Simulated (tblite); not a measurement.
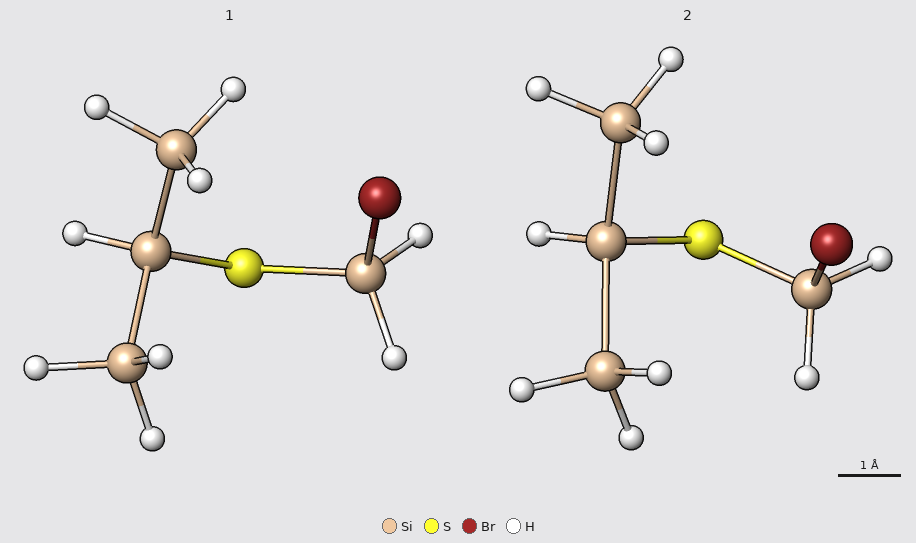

Two geometries of Si₄H₉SBr, drawn at one scale. One is the start of a relaxation, the other its converged end. Style: ball-and-stick. Shown at a tilt.

Level of theory: tblite 0.8.0, GFN2-xTB geometry optimisation, gas phase. 

Q: Which of the two is the end point?

A: Structure 2 is the relaxed one. The energy falls by 14.3 kcal/mol in 100 geometry steps. The largest moves after the best rigid fit, 0.81 Å, are those of Br and H atoms. By element the largest moves are H 0.81 Å, Br 0.81 Å, Si 0.50 Å, S 0.46 Å. Among the contacts that change: Br–Si 3.416 → 3.976 Å, Si–Si 2.219 → 2.337 Å, S–Si 2.125 → 2.229 Å, H–Si 1.489 → 1.445 Å. Among the angles between lasting bonds that change: Si–Si–Si 107.2° → 121.4°, S–Si–H 106.4° → 93.8°, H–Si–H 106.2° → 116.0°. Among other motions, groups turn about S–Si by about 30°.

Cost: the GFN2-xTB geometry optimisation behind this (15 atoms in its input) took 2.1 s on one thread of Arm Neoverse N1, with a peak memory of 0.18 GiB. The host was shared with other jobs, which can slow a run.
